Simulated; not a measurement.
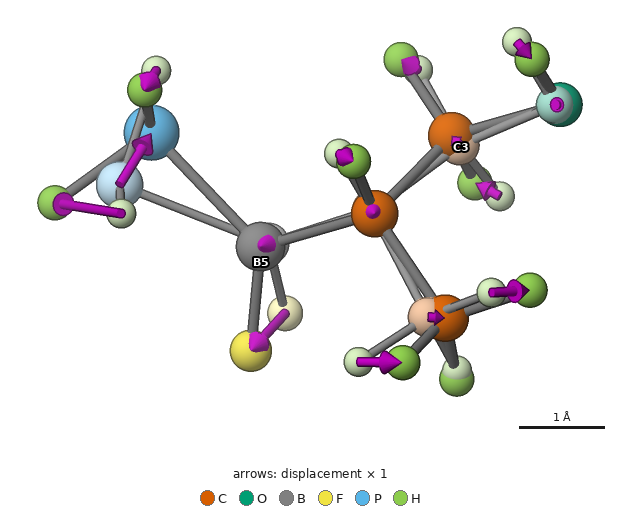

This is a relaxation of C₃H₉BFOP. The starting structure is drawn faded, the final one solid; purple arrows show the displacements, at their true length. The two geometries are superimposed by the best rigid fit.

The picture is a ball-and-stick view, seen at a tilt.

The run prepares the start of a later molecular dynamics calculation, from a guessed geometry.

Computed with RKS PBE-D4/STO-3G.

The input:
```yaml
crystal:
  periodic: [false, false, false]
  atoms:
    - { symbol: C, position_ang: [-0.0923, -1.6449, -0.4499] }
    - { symbol: C, position_ang: [-0.0076, -0.1704, 0.0662] }
    - { symbol: C, position_ang: [1.4372, 0.2721, 0.1119] }
    - { symbol: O, position_ang: [2.2707, -0.5325, 1.0037] }
    - { symbol: B, position_ang: [-0.842, 0.8332, -0.8716] }
    - { symbol: F, position_ang: [-0.5091, 1.0092, -2.2528] }
    - { symbol: P, position_ang: [-2.2765, 1.8646, -0.1056] }
    - { symbol: H, position_ang: [-1.1723, -1.8828, -0.4989] }
    - { symbol: H, position_ang: [0.292, -1.672, -1.4414] }
    - { symbol: H, position_ang: [0.3922, -2.3072, 0.2325] }
    - { symbol: H, position_ang: [-0.437, -0.1307, 1.1156] }
    - { symbol: H, position_ang: [1.9496, 0.2042, -0.8668] }
    - { symbol: H, position_ang: [1.496, 1.3611, 0.4353] }
    - { symbol: H, position_ang: [1.9121, -0.2575, 1.9433] }
    - { symbol: H, position_ang: [-1.5416, 2.2814, 1.052] }
    - { symbol: H, position_ang: [-2.8942, 0.7497, 0.5708] }
basis:
  gaussian: { orbitals: STO-3G }
hamiltonian:
  xc: pbe
  dispersion: d4
relax:
  f_tol: 0.02
  max_steps: 40
scf:
  lower_state_search: "off"
```

Run as
```bash
dft run input.yaml --threads 1 --pin off --max-ram 2048MiB --backend cpu --events-out ev --progress --plain --runs-dir out
```

Which element moves most?

Hydrogen: up to 1.90 Å, against 1.16 Å for fluorine.

What did the optimiser do to the structure, and how much energy did it gain?

The energy falls by 19.8 kcal/mol in 20 geometry steps. The largest force component goes from 4.1 to 0.0099 eV/Å. The atom that moves furthest after the best rigid fit is H16 (1.90 Å). Largest moves by element: H 1.90 Å, F 1.16 Å, P 0.86 Å, B 0.34 Å, C 0.21 Å, O 0.17 Å. Among the contacts that change: B5–F6 1.432 → 1.329 Å, C2–C3 1.512 → 1.592 Å, C1–H9 1.064 → 1.106 Å, C1–H10 1.067 → 1.108 Å. Bond angles that change, for instance: H9–C1–H10 114.6° → 108.1°, C2–C1–H8 105.7° → 111.2°, C2–C3–H12 113.4° → 109.6°. Among other motions, groups turn about B5–P7 by about 95°, C2–B5 by about 45°. The run took 45 s on 1 thread of Intel(R) Xeon(R) 6975P-C (Granite Rapids), with other jobs on the host, peak memory 0.19 GiB.

Limits of the set-up: STO-3G is a minimal basis, so the numbers are rough.
